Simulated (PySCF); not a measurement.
**Run report: C5H3F3, excited-state calculation**

- system: C5H3F3
- method: TDDFT PBE0/def2-SVPD, vertical, gas phase, core orbitals frozen in the response (PySCF 2.14.0)

The geometry comes from this level: GFN2-xTB.

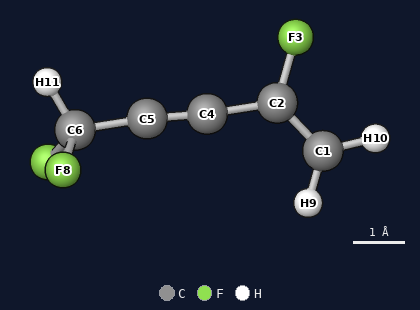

Figure 1. The structure (ball-and-stick view, seen on its broad side; atoms are numbered from 1 in the order of the input). Bond lengths as drawn: C–C 1.20 to 1.45 Å, C–F 1.35 to 1.36 Å and C–H 1.07 to 1.10 Å.

## Key numbers

| quantity | value |
| --- | --- |
| outcome | converged |
| total energy | −490.905329 hartree |
| HOMO | −7.88 eV |
| LUMO | −1.76 eV |
| dipole moment | 1.25 D |
| mean polarisability | 66.07 a.u. |
| lowest singlet excitation | 5.54 eV |
| hardware | 1 CPU thread, shared host |
| wall time | 28 s |
| peak memory | 0.77 GiB |

## Input file
```
{"job": {"kind": "uv", "xc": "PBE0", "basis": "def2-SVPD", "nstates": 6, "ntriplets": 2}, "charge": 0, "multiplicity": 1}
C     -2.488795     0.072477    -0.547130
C     -1.611062     0.245990     0.431590
F     -2.018084     0.604336     1.667663
C     -0.210720     0.085744     0.309024
C      0.987015    -0.026873     0.295725
C      2.425679    -0.190105     0.168866
F      2.742660    -1.446703    -0.233313
F      2.933552     0.651241    -0.766922
H     -2.162082    -0.211486    -1.529283
H     -3.540433     0.213230    -0.374511
H      2.947695     0.004819     1.122188
```

The first line tells a small driver script what to run in PySCF; the rest is the geometry in Å.

Run as:
```bash
OMP_NUM_THREADS=1 python <driver script> task.json out
```

## The program's output
```
coarse grid: 10552 points
cycle   1  E = -490.7249000133  dE =  1.243e+00  |g| = 7.719e-01  |ddm| = 7.646e+00
cycle   2  E = -490.6225608667  dE =  1.023e-01  |g| = 1.102e+00  |ddm| = 2.867e+00
cycle   3  E = -490.8332354323  dE = -2.107e-01  |g| = 9.953e-02  |ddm| = 1.327e+00
cycle   4  E = -490.8346273782  dE = -1.392e-03  |g| = 6.555e-02  |ddm| = 3.438e-01
cycle   5  E = -490.8355866868  dE = -9.593e-04  |g| = 2.368e-02  |ddm| = 1.288e-01
cycle   6  E = -490.8357200003  dE = -1.333e-04  |g| = 5.293e-03  |ddm| = 5.120e-02
cycle   7  E = -490.8357258009  dE = -5.801e-06  |g| = 2.223e-03  |ddm| = 1.226e-02
final grid: 106968 points
cycle   8  E = -490.9053182315  dE = -3.123e-05  |g| = 6.724e-03  |ddm| = 1.328e-01
cycle   9  E = -490.9053089527  dE =  9.279e-06  |g| = 9.716e-03  |ddm| = 3.202e-02
cycle  10  E = -490.9053281189  dE = -1.917e-05  |g| = 1.283e-03  |ddm| = 1.608e-02
cycle  11  E = -490.9053284385  dE = -3.196e-07  |g| = 5.688e-04  |ddm| = 2.521e-03
cycle  12  E = -490.9053285102  dE = -7.167e-08  |g| = 1.611e-04  |ddm| = 1.018e-03
cycle  13  E = -490.9053285157  dE = -5.579e-09  |g| = 5.844e-05  |ddm| = 3.161e-04
cycle  14  E = -490.9053285166  dE = -8.833e-10  |g| = 1.225e-05  |ddm| = 1.352e-04
```

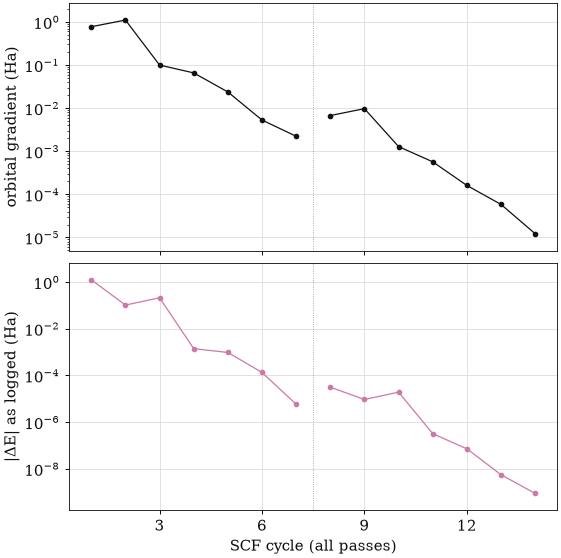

Figure 2. Convergence of the self-consistent field: orbital gradient and size of the energy change against the SCF cycle. The dotted line marks the change from a coarse to the final integration grid. The first 7 cycles use a coarse grid, the final grid takes over at cycle 8, and the field converges after 14 cycles in all.

```
converged SCF energy = -490.9053285166

Static polarisability (au): isotropic 66.073, principal 43.368 52.938 101.913

Singlet excitations
state   eV       nm        f      main configurations
  1   5.5408    223.8   0.00018   H-1->L 0.49, H->L+1 0.47
  2   5.5970    221.5   0.30230   H->L 0.82, H-1->L+1 0.12
  3   5.6830    218.2   0.00010   H->L+1 0.49, H-1->L 0.49
  4   7.0101    176.9   0.22231   H-2->L 0.64, H-1->L+1 0.23, H->L 0.11
  5   7.2737    170.5   0.00101   H->L+2 0.93
  6   7.6599    161.9   0.00007   H-2->L+1 0.92

Triplet excitations (Tamm-Dancoff, eV): 3.3733 5.0406
```

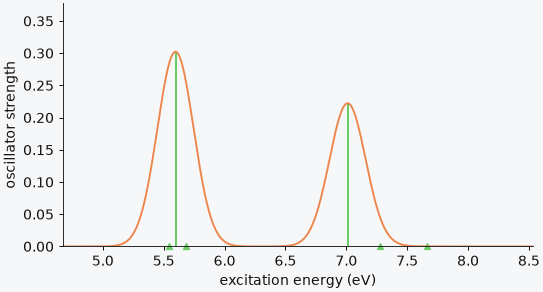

Figure 3. Computed excitations as sticks (degenerate states added up, dark ones marked on the axis), with a Gaussian envelope of 0.35 eV full width at half maximum, scaled to the tallest. Of the 6 states the lowest lies at 5.54 eV (f = 0.000); the strongest line is at 5.60 eV, or 222 nm (f = 0.302).

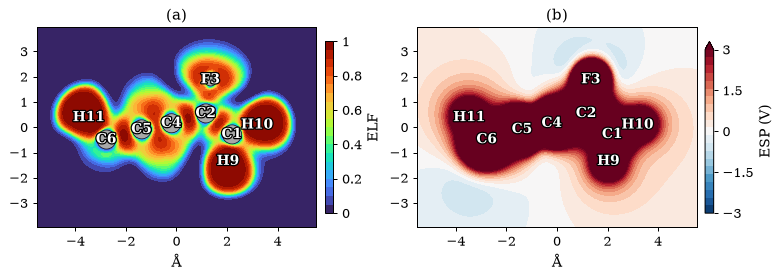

Figure 4. (a) ELF; (b) electrostatic potential on the plane of atoms F3, C2 and C4. Grey discs, where drawn, cover atomic cores. C–C (1.20 Å): the ELF peaks at about 0.90 between the atoms (a multiple bond by its length, whose ELF region spreads away from the axis). C–F (1.35 Å): the ELF peaks at about 0.85 between the atoms, which marks a polar covalent bond. C–C (1.33 Å): the ELF peaks at about 0.95 between the atoms; a multiple bond by its length, whose ELF region spreads away from the axis.

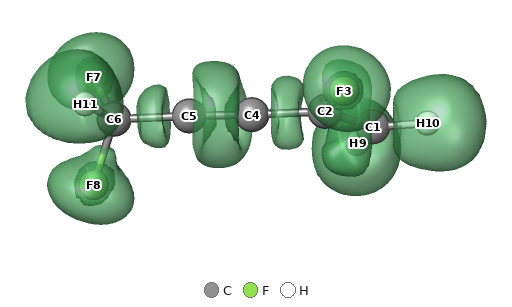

Figure 5. Isosurface of the electron localisation function at 0.75 (green), seen from the side. Core shells and regions of very low density are left out. Values along the shortest contacts: C–C (1.20 Å): the ELF peaks at about 0.90 between the atoms (a double or triple bond). C–F (1.35 Å): the ELF peaks at about 0.85 between the atoms (a shared but strongly polarised pair).

Hardware used: one thread of Arm Neoverse V1. The machine was shared with other jobs.
